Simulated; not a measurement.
# Work function of S/Au(111)

A slab of S/Au(111) between vacuum on both sides (PBE, 6 × 6 k-points in the plane). The curve is the electrostatic potential energy of an electron, averaged over planes parallel to the surface; zero is the Fermi level.

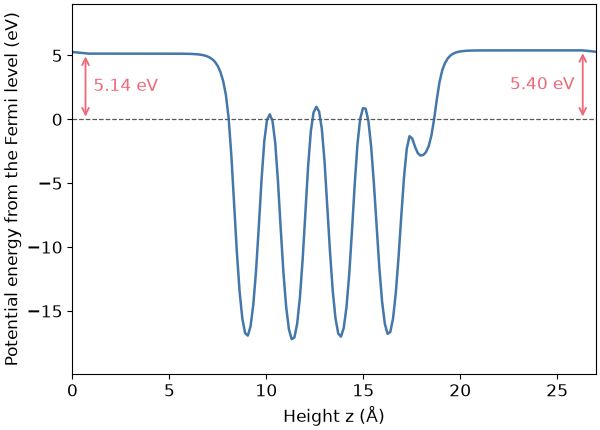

Away from the slab the potential is flat, and its height above the Fermi level is the work function: 5.40 eV on the upper face and 5.14 eV on the lower one. The difference of 0.26 eV is the step that the slab's dipole makes between its two sides. There is one S atom to 14.4 Å² of surface. S sits on the upper face alone, in fcc hollows; whether it would rather sit elsewhere isn't told here. The lower face is bare. Near the atoms the curve depends on how their cores are smoothed; only its flat parts count here. With so few layers the work function can still change by about a tenth of an eV as the slab grows.

Unless a measurement is named, the values are calculated.

Run time: 7.2 min on 4 threads of Arm Neoverse V1, shared host (relaxation of atoms and DOS, PBE, Au8S, 18 atoms, k-mesh 6×6×1, cutoff 420 eV).
